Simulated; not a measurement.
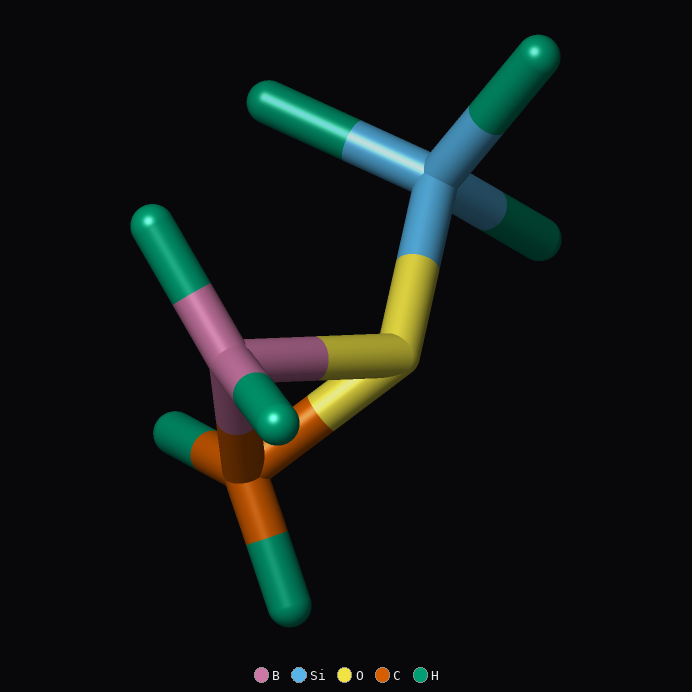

The picture shows a molecular structure as a stick model.

> Which formula does it have?

CH7BOSi, 11 atoms: 1 carbon, 7 hydrogen, 1 boron, 1 oxygen and 1 silicon.

> Give the symmetry (Schoenflies symbol).

C1.

> Count the bonded pairs by element.

3 Si–H, 2 B–H, 2 C–H, 1 O–Si, 1 C–B, 1 C–O, 1 B–O. Sticks follow a distance rule.

The parts below concern this one geometry. Atoms keep their numbers from picture to picture. The geometry was computed by an optimisation with PBE0-D4/def2-TZVP.

Shape

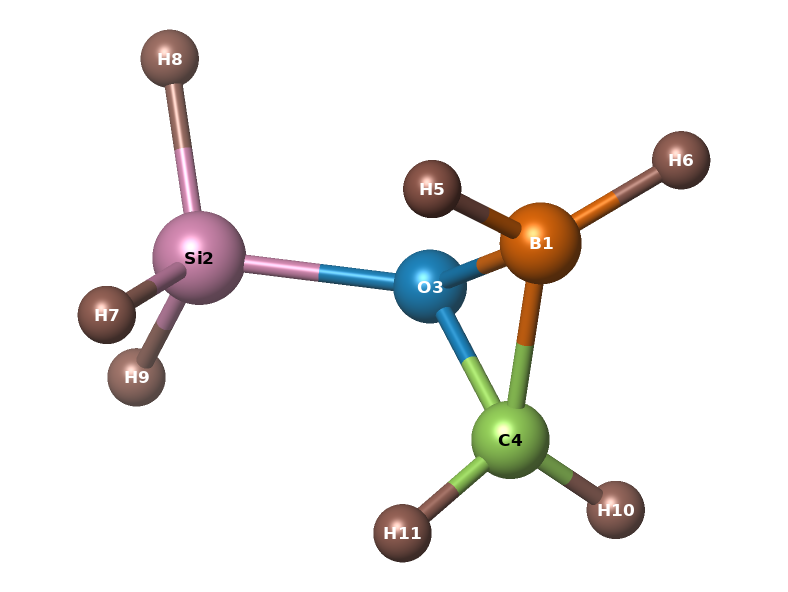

Numbered structure.

List the bonds and their lengths.

```csv
bond,length (Å)
B1–O3,1.664
B1–C4,1.554
B1–H5,1.200
B1–H6,1.194
Si2–O3,1.678
Si2–H7,1.482
Si2–H8,1.478
Si2–H9,1.483
O3–C4,1.490
C4–H10,1.085
C4–H11,1.089
```

Vibrations

Harmonic vibrations computed with RKS PBE0-D4/def2-TZVP at a stationary point of the same level.

> List the wavenumbers.

27 modes: 95, 167, 210, 393, 630, 657, 703, 727, 823, 907, 939, 949, 954, 1017, 1017, 1052, 1167, 1190, 1255, 1483, 2243, 2253, 2276, 2558, 2653, 3111, 3203 cm⁻¹.

Charges

The questions are on Mulliken charges. Method: RKS PBE0-D4/def2-TZVP.

> Which atom carries the highest charge (most positive or least negative)?

Si2 (0.27 e).

> And the lowest?

O3 (−0.20 e).

Give the Mulliken charges atom by atom.

```csv
atom,value (e)
B1,−0.10
Si2,0.27
O3,−0.20
C4,−0.17
H5,−0.02
H6,−0.01
H7,0.00
H8,0.00
H9,−0.02
H10,0.13
H11,0.12
```

Dipole moment

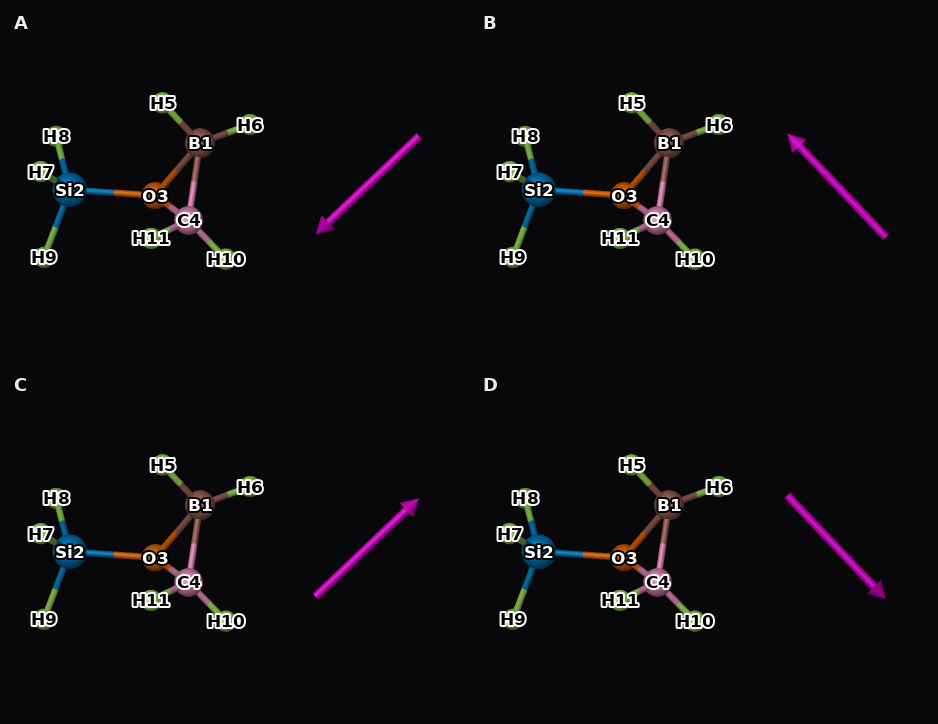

The same molecule four times, each with an arrow. Method: RKS PBE0-D4/def2-TZVP.

> Which arrow points along the dipole moment, from the negative to the positive end?

A. The dipole moment is 2.42 D; it points from the side of H6 to the side of H9 (the outermost atoms at the two ends).

Mulliken values depend strongly on the basis set and can even reverse the polarity of a bond.

Wall time of the runs with 11 atoms in the input: PBE0-D4/def2-TZVP, 37 s; PBE0-D4/def2-TZVP vibrational analysis, 55 s. They ran on 4 threads (processor not recorded). Each time covers all that its run computed. The program was a development build.
